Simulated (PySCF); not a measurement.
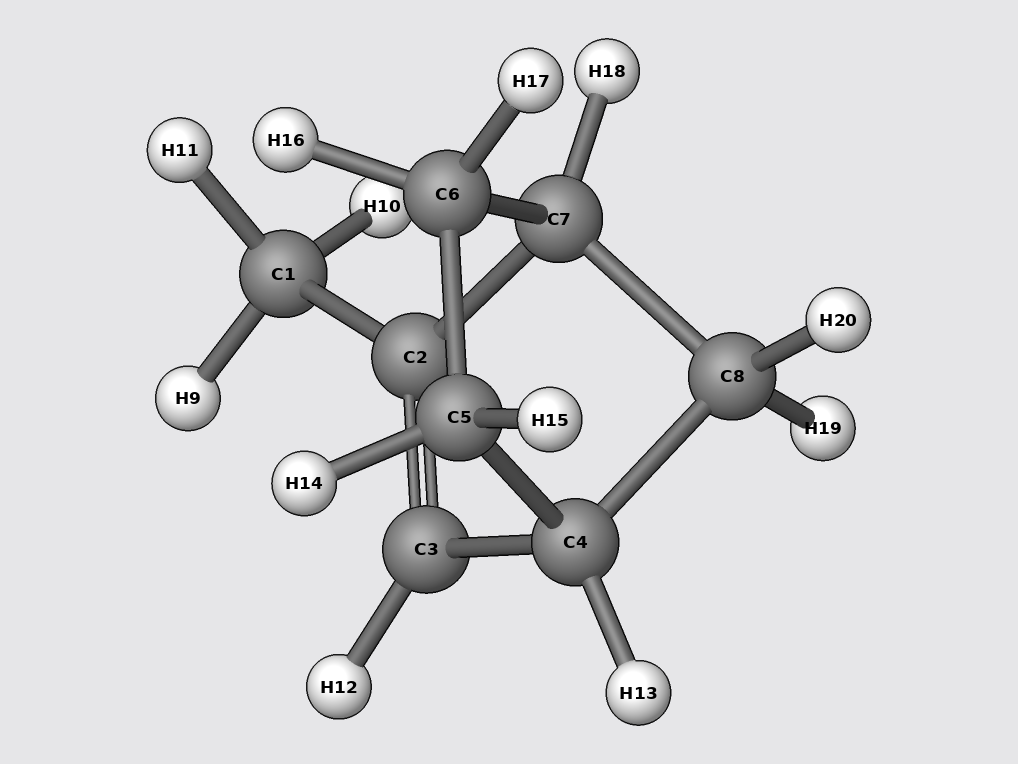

The questions are on isotropic NMR shieldings of the C atoms. The computed structure is the end point of a GFN2-xTB optimisation. No frequency run is at hand to confirm it as a minimum. Method: GIAO PBE0/pcSseg-1 NMR shielding, non-relativistic, gas phase (PySCF 2.14.0).

Give the isotropic NMR shieldings of the C atoms atom by atom.

| atom | σ (ppm) |
| --- | --- |
| C1 | 168.8 |
| C2 | 31.9 |
| C3 | 50.1 |
| C4 | 141.3 |
| C5 | 157.0 |
| C6 | 160.1 |
| C7 | 137.3 |
| C8 | 134.7 |

The PBE0/pcSseg-1 NMR shielding run behind this (20 atoms in its input) took 32 s on one thread (processor not recorded).
